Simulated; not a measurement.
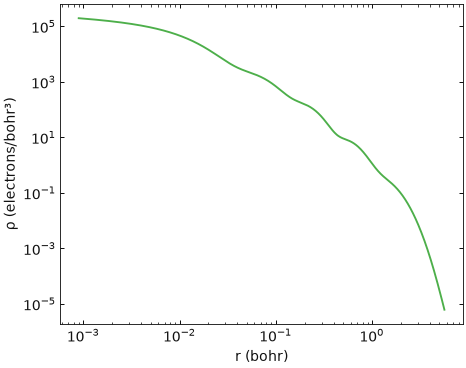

System: Ba²⁺ (Z = 56, 54 electrons), configuration [Kr] 4d9 4f1 5s2 5p6. All numbers are computed, not measured: scalar-relativistic Kohn-Sham, LDA (Slater exchange, VWN5 correlation), spin-unpolarised, spherical densities, point nucleus (the in-house radial solver).

The plot shows the electron density ρ(r) on a logarithmic scale.

What does the plot show?

The density falls from 200000 electrons/bohr³ at the inner end (r = 0.00090 bohr) to 0.001 at r = 3.74 bohr, a common measure of the size of an atom or ion. The steps in the slope mark the shells; the radial density has its minima at 0.034, 0.15 and 0.46 bohr.

The run behind this took 0.14 s on one thread (processor not recorded).
